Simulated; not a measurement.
# States layer by layer in Rb/Nb(100)

The density of states of Rb/Nb(100), projected onto the atoms of each layer (r²SCAN, 5 × 5 k-points in the plane). Symbols along the top name the layers, the dashed line is the Fermi level. The brightest or darkest 1 % of values share one colour.

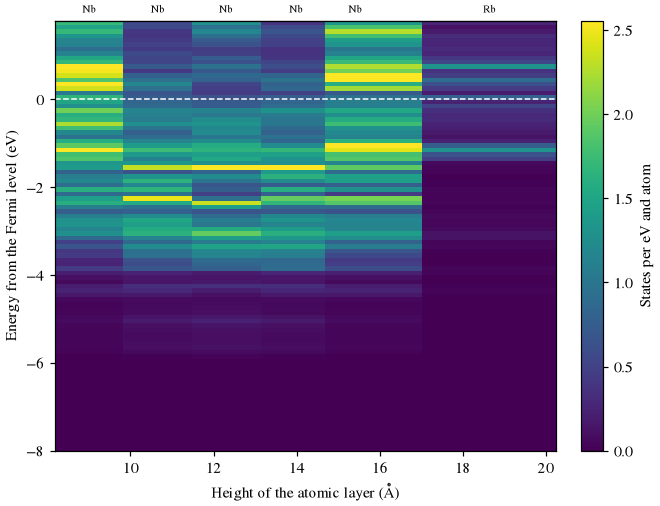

The filled Rb states in this window gather around −1.0 eV: 75 % of them lie within 0.75 eV of it. Within 1 eV of the Fermi level the Nb layer at 9.0 Å has the most states, 1.84 per eV and atom, and the Rb layer at 18.6 Å the fewest, 0.44. There is one Rb atom to 21.8 Å² of surface. Rb sits on the upper face alone, in hollows; whether it would rather sit elsewhere isn't told here. The lower face is bare. Only some of the empty bands were computed, so the map stops below the last of them and may lack states near its top.

Run time: 6.9 min on 4 threads of Arm Neoverse V2, shared host (relaxation of atoms and DOS, r2SCAN, RbNb10, 22 atoms, k-mesh 5×5×1, cutoff 500 eV).
